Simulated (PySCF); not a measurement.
# Run report: CH$_{6}$Si (charge +1), geometry relaxation

System: CH$_{6}$Si, charge +1, multiplicity 2.
Method: PBE0-D3(BJ)/def2-SVP geometry optimisation, gas phase (PySCF 2.14.0).

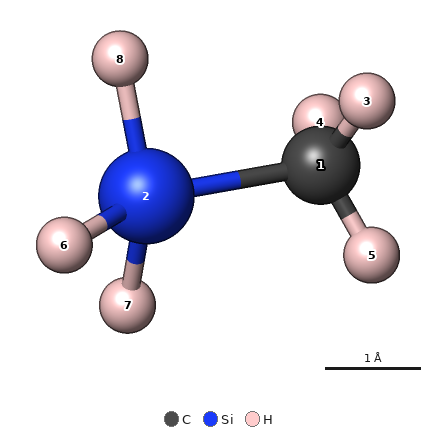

The input geometry (ball-and-stick view, seen at a tilt; atoms are numbered from 1 in the order of the input). Bond lengths as drawn: C–H 1.09 Å, C–Si 1.96 Å and H–Si 1.49 Å.

Input
```
{"job": {"xc": "PBE0", "basis": "def2-SVP", "d3": "d3bj", "grid": 1, "kind": "geom"}, "charge": 1, "multiplicity": 2}
C     -0.988905    -0.219759     0.058718
Si     0.915631     0.219315    -0.080458
H     -1.445708     0.428618     0.804461
H     -1.116316    -1.260152     0.361126
H     -1.462068    -0.066394    -0.909683
H      1.920061     1.282309    -0.384311
H      1.095594    -0.549905    -1.340976
H      1.117462     0.202579     1.393468
```

The first line tells a small driver script what to run in PySCF; the rest is the geometry in Å.

Command:
```bash
OMP_NUM_THREADS=1 python <driver script> task.json out
```

Output
```
step   0  E = -330.49340968  max force = 0.012873
step   1  E = -330.50108082  max force = 0.015081
step   2  E = -330.51118248  max force = 0.021385
step   3  E = -330.51538071  max force = 0.013499
step   4  E = -330.51645406  max force = 0.018353
step   5  E = -330.51889824  max force = 0.011925
step   6  E = -330.51945873  max force = 0.002966
step   7  E = -330.51972628  max force = 0.002542
step   8  E = -330.52007407  max force = 0.000790
step   9  E = -330.52010857  max force = 0.001030
step  10  E = -330.52013986  max force = 0.001539
step  11  E = -330.52016739  max force = 0.000640
step  12  E = -330.52017539  max force = 0.000297
optimisation converged
```

Trajectory as extended XYZ (Å, eV, eV/Å), 13 frames, from step=0 to step=12
```
8
Properties=species:S:1:pos:R:3:forces:R:3 step=0 energy=-8993.18375
C    -0.9889   -0.2198    0.0587   -0.5967   0.2156  -0.0659
Si    0.9156    0.2193   -0.0805   -0.3104   0.1650  -0.0351
H    -1.4457    0.4286    0.8045    0.1807   0.4096   0.5317
H    -1.1163   -1.2602    0.3611    0.2904  -0.3881   0.1093
H    -1.4621   -0.0664   -0.9097    0.1740   0.0612  -0.6620
H     1.9201    1.2823   -0.3843   -0.1006   0.4875  -0.1300
H     1.0956   -0.5499   -1.3410    0.1758  -0.5780  -0.2315
H     1.1175    0.2026    1.3935    0.1869  -0.3728   0.4836
8
Properties=species:S:1:pos:R:3:forces:R:3 step=1 energy=-8993.39249
C    -1.0030   -0.1985    0.0527   -0.7755  -0.1467   0.0442
Si    0.9153    0.1802   -0.0693    0.4371   0.5642  -0.1546
H    -1.3982    0.4893    0.8154    0.2551   0.1353   0.1810
H    -1.1292   -1.2468    0.3574    0.0596  -0.0369   0.0082
H    -1.4153   -0.0211   -0.9518    0.2478   0.0150  -0.2271
H     1.7517    1.3821   -0.4098   -0.2375   0.1136  -0.0257
H     1.1459   -0.6497   -1.3077    0.0052  -0.3133   0.1279
H     1.1686    0.1007    1.4155    0.0082  -0.3312   0.0461
8
Properties=species:S:1:pos:R:3:forces:R:3 step=2 energy=-8993.66737
C    -1.0202   -0.1972    0.0511   -0.9843  -0.0780   0.0253
Si    0.9518    0.1827   -0.0687    1.0997   0.4324  -0.1231
H    -1.2882    0.5453    0.8269    0.1666  -0.0250  -0.0582
H    -1.1602   -1.2431    0.3545    0.0112   0.0062  -0.0026
H    -1.3064    0.0196   -0.9954    0.1595   0.0087   0.0603
H     1.4843    1.5200   -0.4426   -0.2905   0.0086  -0.0004
H     1.1759   -0.7592   -1.2310   -0.0795  -0.0818   0.3957
H     1.1987   -0.0327    1.4076   -0.0826  -0.2712  -0.2970
8
Properties=species:S:1:pos:R:3:forces:R:3 step=3 energy=-8993.78161
C    -1.0525   -0.1749    0.0444    0.1393   0.3348  -0.0966
Si    1.0259    0.1892   -0.0698    0.0357  -0.6941   0.1823
H    -1.0945    0.6166    0.8245   -0.3578  -0.2815  -0.2844
H    -1.2006   -1.2189    0.3471   -0.1876   0.0830  -0.0213
H    -1.1175    0.0806   -1.0351   -0.3544  -0.0794   0.3910
H     1.0785    1.6019   -0.4608    0.1836   0.1928  -0.0560
H     1.1845   -0.8736   -1.1205    0.2730   0.3026   0.2312
H     1.2117   -0.1855    1.3726    0.2682   0.1417  -0.3462
8
Properties=species:S:1:pos:R:3:forces:R:3 step=4 energy=-8993.81082
C    -1.0848   -0.0524    0.0096   -0.5839   0.1439  -0.0420
Si    1.0038    0.0931   -0.0425    0.9437  -0.5270   0.1416
H    -1.1748    0.7341    0.7773    0.0499   0.0298   0.0062
H    -1.4120   -1.0523    0.2998    0.0449  -0.2199   0.0622
H    -1.1979    0.2096   -1.0550    0.0454   0.0256  -0.0240
H     1.2772    1.4869   -0.4315   -0.0865   0.1062  -0.0285
H     1.3027   -1.0133   -0.9877   -0.2119   0.1478  -0.3147
H     1.3244   -0.3706    1.3311   -0.2017   0.2936   0.1991
8
Properties=species:S:1:pos:R:3:forces:R:3 step=5 energy=-8993.87733
C    -1.0907   -0.0694    0.0121   -0.3688  -0.0784   0.0184
Si    1.0282    0.0676   -0.0333    0.6132   0.1908  -0.0553
H    -1.1762    0.7111    0.7875    0.0023   0.0216  -0.0821
H    -1.3887   -1.0847    0.3054    0.0640   0.0124  -0.0045
H    -1.1977    0.1846   -1.0559   -0.0009   0.0638   0.0611
H     1.3258    1.4731   -0.4262   -0.1451  -0.1717   0.0482
H     1.2568   -0.9664   -1.0794   -0.0824  -0.0043   0.0629
H     1.2809   -0.2802    1.3909   -0.0822  -0.0342  -0.0487
8
Properties=species:S:1:pos:R:3:forces:R:3 step=6 energy=-8993.89258
C    -1.0977   -0.0427    0.0025   -0.0836  -0.0169   0.0045
Si    1.0602    0.0445   -0.0250    0.1525  -0.1421   0.0362
H    -1.1448    0.7417    0.7774   -0.0892  -0.0231  -0.1110
H    -1.3972   -1.0579    0.2933    0.0154   0.0281  -0.0090
H    -1.1660    0.2197   -1.0666   -0.0900   0.0412   0.1073
H     1.2719    1.4518   -0.4197    0.0500   0.0255  -0.0076
H     1.2438   -1.0061   -1.0645    0.0233   0.0707   0.0873
H     1.2685   -0.3168    1.4038    0.0215   0.0166  -0.1077
8
Properties=species:S:1:pos:R:3:forces:R:3 step=7 energy=-8993.89986
C    -1.1072   -0.0248   -0.0039   -0.0460  -0.0060   0.0017
Si    1.0671    0.0286   -0.0194    0.1307  -0.1183   0.0335
H    -1.1610    0.7592    0.7690   -0.0649  -0.0038  -0.0728
H    -1.4013   -1.0418    0.2846    0.0197   0.0100  -0.0035
H    -1.1813    0.2431   -1.0698   -0.0656   0.0361   0.0641
H     1.3131    1.4309   -0.4140    0.0159   0.0234  -0.0082
H     1.2433   -1.0261   -1.0532    0.0056   0.0480   0.0576
H     1.2660   -0.3350    1.4082    0.0045   0.0105  -0.0724
8
Properties=species:S:1:pos:R:3:forces:R:3 step=8 energy=-8993.90932
C    -1.1224    0.0393   -0.0269   -0.0037   0.0331  -0.0071
Si    1.0945   -0.0327    0.0041   -0.0406  -0.0164  -0.0138
H    -1.1951    0.8243    0.7389   -0.0016   0.0202   0.0200
H    -1.4062   -0.9822    0.2545    0.0347  -0.0282   0.0069
H    -1.2100    0.3251   -1.0841   -0.0031   0.0044  -0.0243
H     1.4008    1.3585   -0.3950   -0.0044   0.0056   0.0049
H     1.2274   -1.0963   -1.0187    0.0109  -0.0150  -0.0104
H     1.2501   -0.4026    1.4291    0.0078  -0.0036   0.0238
8
Properties=species:S:1:pos:R:3:forces:R:3 step=9 energy=-8993.91026
C    -1.1268    0.0633   -0.0296    0.0421   0.0178   0.0027
Si    1.0959   -0.0554    0.0013   -0.0530  -0.0007   0.0492
H    -1.1953    0.8498    0.7348   -0.0086   0.0132   0.0168
H    -1.4000   -0.9609    0.2546    0.0198  -0.0146   0.0053
H    -1.2184    0.3489   -1.0862   -0.0031   0.0045  -0.0303
H     1.4227    1.3343   -0.3850   -0.0073   0.0139  -0.0266
H     1.2251   -1.1226   -1.0159    0.0063  -0.0185  -0.0346
H     1.2358   -0.4243    1.4284    0.0037  -0.0156   0.0176
8
Properties=species:S:1:pos:R:3:forces:R:3 step=10 energy=-8993.91111
C    -1.1287    0.0992   -0.0398    0.0791   0.0006   0.0029
Si    1.0953   -0.0857    0.0167   -0.0583  -0.0323  -0.0358
H    -1.2020    0.8851    0.7245   -0.0065   0.0094   0.0135
H    -1.3875   -0.9299    0.2432   -0.0010  -0.0006   0.0002
H    -1.2203    0.3874   -1.0957   -0.0046  -0.0018  -0.0125
H     1.4499    1.2935   -0.3824   -0.0074   0.0370   0.0068
H     1.2039   -1.1524   -1.0052   -0.0002  -0.0137  -0.0042
H     1.2282   -0.4641    1.4410   -0.0010   0.0014   0.0291
8
Properties=species:S:1:pos:R:3:forces:R:3 step=11 energy=-8993.91186
C    -1.1224    0.1095   -0.0371    0.0173   0.0075  -0.0035
Si    1.0921   -0.0969    0.0114   -0.0329  -0.0135   0.0018
H    -1.1966    0.8973    0.7257    0.0036   0.0002  -0.0007
H    -1.3834   -0.9183    0.2490    0.0059  -0.0061   0.0040
H    -1.2212    0.3950   -1.0936    0.0090   0.0013   0.0010
H     1.4465    1.2860   -0.3804   -0.0039   0.0096  -0.0018
H     1.2022   -1.1640   -1.0106   -0.0004   0.0010   0.0019
H     1.2215   -0.4752    1.4378    0.0013  -0.0001  -0.0027
8
Properties=species:S:1:pos:R:3:forces:R:3 step=12 energy=-8993.91208
C    -1.1184    0.1230   -0.0363    0.0059   0.0031  -0.0011
Si    1.0861   -0.1107    0.0104    0.0016   0.0152   0.0018
H    -1.1874    0.9125    0.7252   -0.0034  -0.0017  -0.0055
H    -1.3832   -0.9035    0.2520   -0.0002  -0.0040   0.0027
H    -1.2147    0.4073   -1.0934    0.0013   0.0029   0.0044
H     1.4440    1.2732   -0.3797   -0.0024  -0.0111   0.0009
H     1.1944   -1.1770   -1.0118   -0.0026  -0.0028  -0.0042
H     1.2179   -0.4910    1.4358   -0.0003  -0.0017   0.0010
```

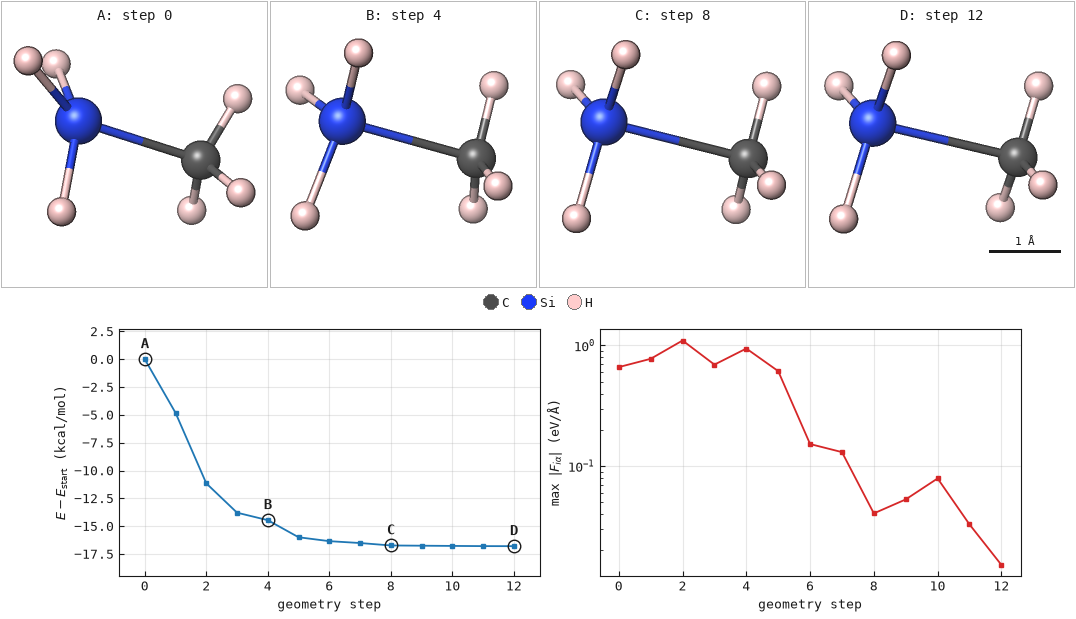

Frames of the relaxation (ball-and-stick view, seen at a tilt) above the curves, on which the letters mark them (steps are counted from 0).

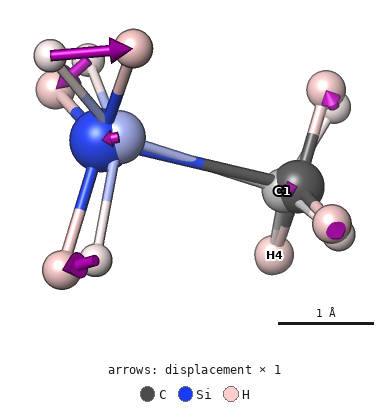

Start (faint) and end (solid) with the displacements as pink arrows, at true length (ball-and-stick view, seen at a tilt). The two geometries are laid on each other by the best rigid fit. Over 12 geometry steps the energy falls by 16.8 kcal/mol. Largest force component: 0.66 eV/Å at the start, 0.015 eV/Å at the end. The largest move after the best rigid fit is that of H6, 0.88 Å. Largest moves by element: H 0.88 Å, Si 0.19 Å, C 0.15 Å. Among the contacts that change: C1–Si2 1.959 → 2.217 Å, Si2–H6 1.494 → 1.482 Å, C1–H3 1.089 → 1.099 Å. Among the angles that change: C1–Si2–H6 145.8° → 97.8°, H7–Si2–H8 144.8° → 118.2°, H6–Si2–H7 96.6° → 118.2°. (Atoms are counted from 1 in the order of the input.)

Summary

| quantity | value |
| --- | --- |
| outcome | converged |
| total energy | −330.520175 hartree |
| ⟨S²⟩ | 0.753 |
| point group | C3v |
| hardware | 1 CPU thread, shared host |
| wall time | 16 s |
| peak memory | 0.43 GiB |

Hardware used: one thread of AMD EPYC 7B13. The machine was shared with other jobs.
